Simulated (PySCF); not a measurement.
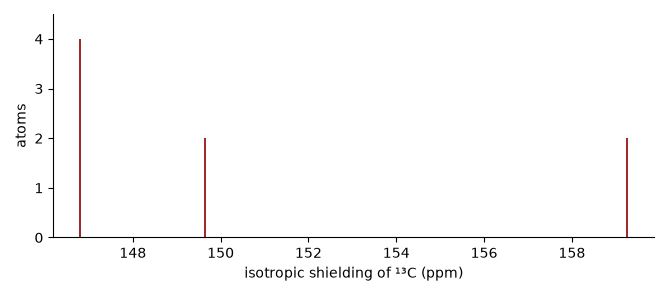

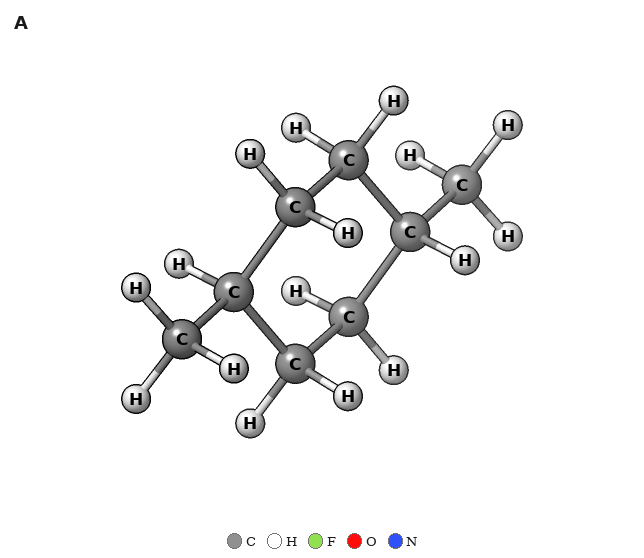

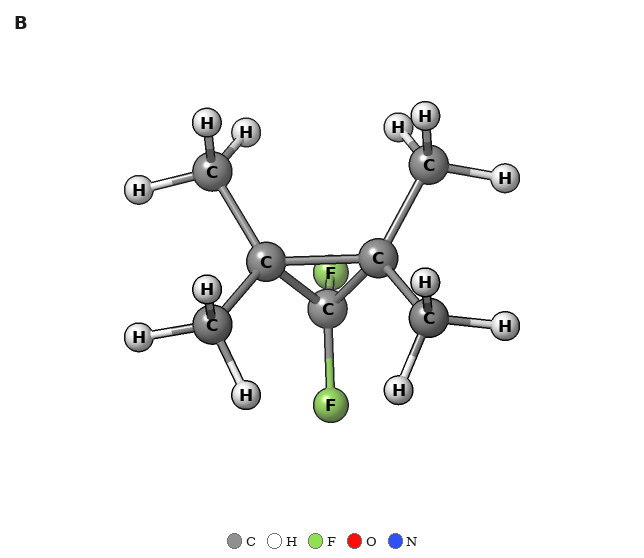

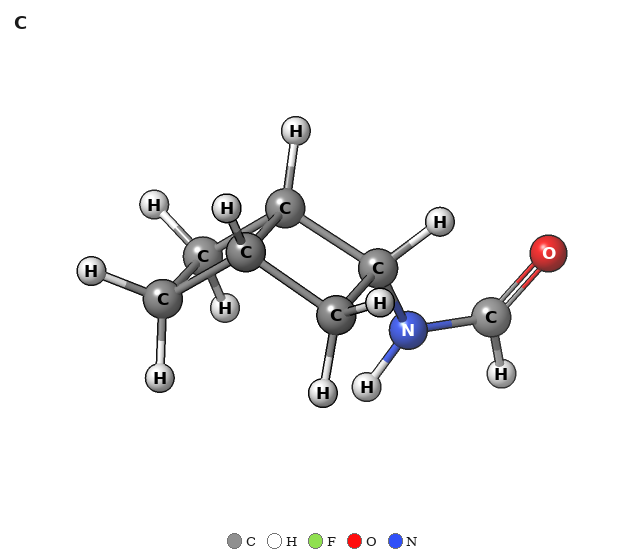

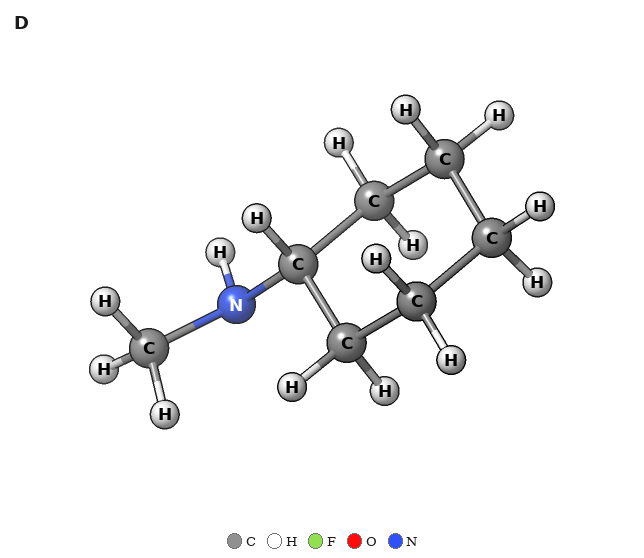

The sticks are computed shieldings of one of the molecules, for one fixed geometry (PBE0-D3(BJ)/def2-SVP) with near-equal lines merged to their mean. Low shielding means a high chemical shift. Method: GIAO B97-2/pcSseg-1 NMR shielding, non-relativistic, gas phase (PySCF 2.14.0).

**Match the spectrum to a structure.**

A, `C[C@H]1CC[C@H](C)CC1`. Its 8 C atoms give lines at 146.8 (4 atoms), 149.7 (2 atoms), 159.3 (2 atoms) ppm.

Run times: 4 timed runs behind this (B97-2/pcSseg-1 NMR shielding; inputs of 20 to 24 atoms) took 33 to 59 s of wall time each, on one thread (processor not recorded).
